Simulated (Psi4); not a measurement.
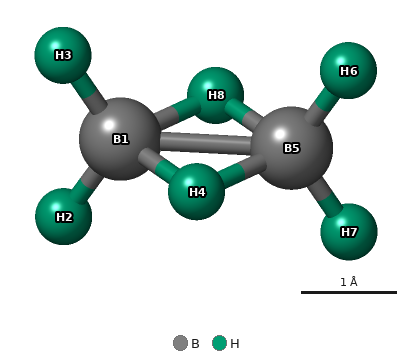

Figure 1. The input geometry (ball-and-stick view, seen at a tilt; atoms are numbered from 1 in the order of the input).

**Single-point calculation of B₂H₆ (part 1 of 2)**

The run: single-point calculation of B₂H₆. Method and program: A-CCSD(T)/6-311G*, RHF (Psi4 1.11).

The geometry comes from this level: GFN2-xTB.

Input file (run.py)
```python
import psi4

psi4.set_memory('1600 MB')
psi4.set_num_threads(1)
psi4.set_output_file('psi4.out', False)

with open('b2h6.xyz') as f:
    atoms = ''.join(f.readlines()[2:])
geom = psi4.geometry('0 1\n' + atoms + 'symmetry c1\nno_reorient\nno_com')

psi4.set_options({
    'basis': '6-311G*',
    'reference': 'rhf',
    'scf_type': 'df',
    'cc_type': 'df',
    'cachelevel': 1,
})

e = psi4.energy("a-ccsd(t)")
print(f'total energy {e:.8f} hartree = {e * 27.211386:.5f} eV')
for k, v in sorted(psi4.core.scalar_variables().items()):
    print(f'{k:45s} {v:18.10f}')
```

File b2h6.xyz
```
8
B2H6
B      0.512330    -0.651880     0.361590
H      1.348300    -1.184480    -0.267850
H      0.361730    -0.994490     1.474260
H      0.629670     0.651070     0.285640
B     -0.512660     0.652050    -0.361420
H     -1.347930     1.185240     0.267880
H     -0.360500     0.994270    -1.473760
H     -0.630940    -0.651780    -0.286340
```

Run on 1 thread of Intel Xeon (Sapphire Rapids), 64 GiB of memory available, shared host.

Launch command:
```bash
python run.py
```

What the program printed
```
Psi4 1.11 release

    For method 'A-CCSD(T)', SCF Algorithm Type (re)set to DISK_DF.

   => Loading Basis Set <=

    Name: 6-311G*
    Role: ORBITAL
    Keyword: BASIS

         ---------------------------------------------------------
                                   SCF
                              RHF Reference
                        1 Threads,   1525 MiB Core
         ---------------------------------------------------------

  ==> Geometry <==

    Molecular point group: c1
    Full point group: C1

    Geometry (in Angstrom), charge = 0, multiplicity = 1:

       Center              X                  Y                   Z               Mass
    ------------   -----------------  -----------------  -----------------  -----------------
         B            0.512330000000    -0.651880000000     0.361590000000    11.009305360000
         H            1.348300000000    -1.184480000000    -0.267850000000     1.007825032230
         H            0.361730000000    -0.994490000000     1.474260000000     1.007825032230
         H            0.629670000000     0.651070000000     0.285640000000     1.007825032230
         B           -0.512660000000     0.652050000000    -0.361420000000    11.009305360000
         H           -1.347930000000     1.185240000000     0.267880000000     1.007825032230
         H           -0.360500000000     0.994270000000    -1.473760000000     1.007825032230
         H           -0.630940000000    -0.651780000000    -0.286340000000     1.007825032230

  Running in c1 symmetry.

  Rotational constants: A =      2.85857  B =      0.58054  C =      0.53870 [cm^-1]
  Rotational constants: A =  85697.69112  B =  17404.25195  C =  16149.95564 [MHz]
  Nuclear repulsion =   31.952011159395475

  Charge       = 0
  Multiplicity = 1
  Electrons    = 16
  Nalpha       = 8
  Nbeta        = 8

  ==> Algorithm <==

  SCF Algorithm Type is DISK_DF.
  DIIS enabled.
  MOM disabled.
  Fractional occupation disabled.
  Guess Type is SAD.
  Energy threshold   = 1.00e-08
  Density threshold  = 1.00e-08
  Integral threshold = 1.00e-12

  ==> Primary Basis <==

  Basis Set: 6-311G*
    Blend: 6-311G*
    Number of shells: 34
    Number of basis functions: 54
    Number of Cartesian functions: 56
    Spherical Harmonics?: true
    Max angular momentum: 2

   => Loading Basis Set <=

    Name: (6-311G* AUX)
    Role: JKFIT
    Keyword: DF_BASIS_SCF

  ==> Integral Setup <==

  ==> DiskDFJK: Density-Fitted J/K Matrices <==

    J tasked:                  Yes
    K tasked:                  Yes
    wK tasked:                  No
    Integrals threads:           1
    Memory [MiB]:             1144
    Algorithm:                Core
    Integral Cache:           SAVE
    Schwarz Cutoff:          1E-12
    Fitting Condition:       1E-10

   => Auxiliary Basis Set <=

  Basis Set: (6-311G* AUX)
    Blend: CC-PVTZ-JKFIT
    Number of shells: 110
    Number of basis functions: 338
    Number of Cartesian functions: 402
    Spherical Harmonics?: true
    Max angular momentum: 4

  Minimum eigenvalue in the overlap matrix is 6.0915991434E-03.
  Reciprocal condition number of the overlap matrix is 8.4403589715E-04.
    Using symmetric orthogonalization.

  ==> Pre-Iterations <==

  SCF Guess: Superposition of Atomic Densities via on-the-fly atomic UHF (no occupation information).

   -------------------------
    Irrep   Nso     Nmo
   -------------------------
     A         54      54
   -------------------------
    Total      54      54
   -------------------------

  ==> Iterations <==

                           Total Energy        Delta E     RMS |[F,P]|

   @DF-RHF iter SAD:   -52.25723565883507   -5.22572e+01   0.00000e+00
   @DF-RHF iter   1:   -52.77717228829471   -5.19937e-01   3.65659e-03 DIIS/ADIIS
   @DF-RHF iter   2:   -52.81311165112338   -3.59394e-02   9.68678e-04 DIIS/ADIIS
   @DF-RHF iter   3:   -52.81601225288894   -2.90060e-03   2.60484e-04 DIIS/ADIIS
   @DF-RHF iter   4:   -52.81627591695429   -2.63664e-04   3.18966e-05 DIIS
   @DF-RHF iter   5:   -52.81627978238136   -3.86543e-06   4.43845e-06 DIIS
   @DF-RHF iter   6:   -52.81627987201754   -8.96362e-08   7.43645e-07 DIIS
   @DF-RHF iter   7:   -52.81627987439116   -2.37362e-09   8.08013e-08 DIIS
   @DF-RHF iter   8:   -52.81627987441779   -2.66240e-11   1.28368e-08 DIIS
   @DF-RHF iter   9:   -52.81627987441864   -8.52651e-13   4.07600e-09 DIIS
  Energy and wave function converged.

  ==> Post-Iterations <==

    Orbital Energies [Eh]
    ---------------------

    Doubly Occupied:

       1A     -7.619561     2A     -7.619039     3A     -0.885903
       4A     -0.648742     5A     -0.551723     6A     -0.536082
       7A     -0.533756     8A     -0.474521

    Virtual:

       9A      0.104461    10A      0.160863    11A      0.199092
      12A      0.213007    13A      0.223699    14A      0.264012
      15A      0.281278    16A      0.298311    17A      0.318508
      18A      0.324433    19A      0.327117    20A      0.426553
      21A      0.483849    22A      0.587755    23A      0.619616
      24A      0.647260    25A      0.658016    26A      0.665578
      27A      0.712390    28A      0.750828    29A      0.759298
      30A      0.774881    31A      0.882401    32A      1.077037
      33A      1.221851    34A      1.232632    35A      1.259907
      36A      1.350398    37A      1.359909    38A      1.363041
      39A      1.555788    40A      1.575500    41A      2.114077
      42A      2.204096    43A      2.205877    44A      2.219285
      45A      2.325811    46A      2.436133    47A      2.623951
      48A      2.762000    49A      2.815359    50A      2.958038
      51A      2.964946    52A      3.053598    53A     14.958863
      54A     15.124528

    Final Occupation by Irrep:
              A
    DOCC [     8 ]
    NA   [     8 ]
    NB   [     8 ]

  @DF-RHF Final Energy:   -52.81627987441864

   => Energetics <=

    Nuclear Repulsion Energy =             31.9520111593954752
    One-Electron Energy =                -131.7979249402463324
    Two-Electron Energy =                  47.0296339064322098
    Total Energy =                        -52.8162798744186404

Computation Completed

Properties will be evaluated at   0.000000,   0.000000,   0.000000 [a0]

Properties computed using the SCF density matrix

 Multipole Moments:

 ------------------------------------------------------------------------------------
     Multipole            Electronic (a.u.)      Nuclear  (a.u.)        Total (a.u.)
 ------------------------------------------------------------------------------------

 L = 1.  Multiply by 2.5417464519 to convert [e a0] to [Debye]
 Dipole X            :          0.0023305           -0.0024944           -0.0001640
 Dipole Y            :         -0.0011071            0.0012850            0.0001779
 Dipole Z            :         -0.0010971            0.0012850            0.0001879
 Magnitude           :                                                    0.0003064

 ------------------------------------------------------------------------------------

	total time  =          1 seconds =       0.02 minutes
  Constructing Basis Sets for DFOCC...

   => Loading Basis Set <=

    Name: (6-311G* AUX)
    Role: JKFIT
    Keyword: DF_BASIS_SCF

   => Loading Basis Set <=

    Name: (6-311G* AUX)
    Role: RIFIT
    Keyword: DF_BASIS_CC

  Module DFOCC Options:
  ----------------------------------------------------------------------------
  ACTIVE                        => (empty)
  BASIS_RELATIVISTIC            => (empty)
  BENCH                         => (empty)
  CC_DIIS_MAX_VECS              => (empty)
  CC_DIIS_MIN_VECS              => (empty)
  CC_LAMBDA                     => (empty)
  CC_MAXITER                    => (empty)
  CC_TYPE                       => DF              !
  CHOLESKY                      => FALSE           !
  CHOLESKY_TOLERANCE            => (empty)
  CI_TYPE                       => (empty)
  COMPUT_S2                     => (empty)
  CUBEPROP_BASIS_FUNCTIONS      => (empty)
  CUBEPROP_FILEPATH             => (empty)
  CUBEPROP_ISOCONTOUR_THRESHOLD => (empty)
  CUBEPROP_ORBITALS             => (empty)
  CUBEPROP_TASKS                => (empty)
  CUBIC_BASIS_TOLERANCE         => (empty)
  CUBIC_BLOCK_MAX_POINTS        => (empty)
  CUBIC_GRID_OVERAGE            => (empty)
  CUBIC_GRID_SPACING            => (empty)
  CUTOFF                        => (empty)
  DDX                           => (empty)
  DEBUG                         => (empty)
  DERTYPE                       => (empty)
  DF_BASIS_CC                   => (empty)
  DIE_IF_NOT_CONVERGED          => (empty)
  DKH_ORDER                     => (empty)
  DOCC                          => (empty)
  DO_DIIS                       => (empty)
  DO_LEVEL_SHIFT                => (empty)
  DO_SCS                        => FALSE           !
  DO_SOS                        => FALSE           !
  E3_SCALE                      => (empty)
  EKT_IP                        => (empty)
  EXTERNAL_POTENTIAL_SYMMETRY   => (empty)
  E_CONVERGENCE                 => 1e-06           !
  FREEZE_CORE                   => (empty)
  FREEZE_CORE_POLICY            => (empty)
  FROZEN_DOCC                   => (empty)
  FROZEN_UOCC                   => (empty)
  HESS_TYPE                     => (empty)
  INTEGRAL_CUTOFF               => (empty)
  INTEGRAL_PACKAGE              => (empty)
  LEVEL_SHIFT                   => (empty)
  LINEQ_SOLVER                  => (empty)
  LITERAL_CFOUR                 => (empty)
  LS_THC_BASIS_TOLERANCE        => (empty)
  LS_THC_DF                     => (empty)
  LS_THC_PRUNING_SCHEME         => (empty)
  LS_THC_RADIAL_POINTS          => (empty)
  LS_THC_SPHERICAL_POINTS       => (empty)
  LS_THC_S_EPSILON              => (empty)
  LS_THC_WEIGHTS_TOLERANCE      => (empty)
  MAT_NUM_COLUMN_PRINT          => (empty)
  MAX_MOGRAD_CONVERGENCE        => (empty)
  MAX_RADIAL_MOMENT             => (empty)
  MBIS_D_CONVERGENCE            => (empty)
  MBIS_MAXITER                  => (empty)
  MBIS_PRUNING_SCHEME           => (empty)
  MBIS_RADIAL_POINTS            => (empty)
  MBIS_SPHERICAL_POINTS         => (empty)
  MOLDEN_WITH_VIRTUAL           => (empty)
  MOLDEN_WRITE                  => (empty)
  MO_DIIS_NUM_VECS              => (empty)
  MO_MAXITER                    => (empty)
  MO_STEP_MAX                   => (empty)
  MP2_AMP_TYPE                  => (empty)
  MP2_OS_SCALE                  => (empty)
  MP2_SOS_SCALE                 => (empty)
  MP2_SOS_SCALE2                => (empty)
  MP2_SS_SCALE                  => (empty)
  MP2_TYPE                      => (empty)
  MP_TYPE                       => (empty)
  NAT_ORBS                      => FALSE           !
  NUM_FROZEN_DOCC               => (empty)
  NUM_FROZEN_UOCC               => (empty)
  NUM_GPUS                      => (empty)
  OCC_ORBS_PRINT                => (empty)
  OEPROP                        => (empty)
  OO_SCALE                      => (empty)
  OPT_METHOD                    => (empty)
```

The Psi4 run behind this (8 atoms in its input) needed 6.3 s (wall time) on one thread of Intel Xeon Platinum 8488C (Sapphire Rapids). The machine was shared, so the time is rough.
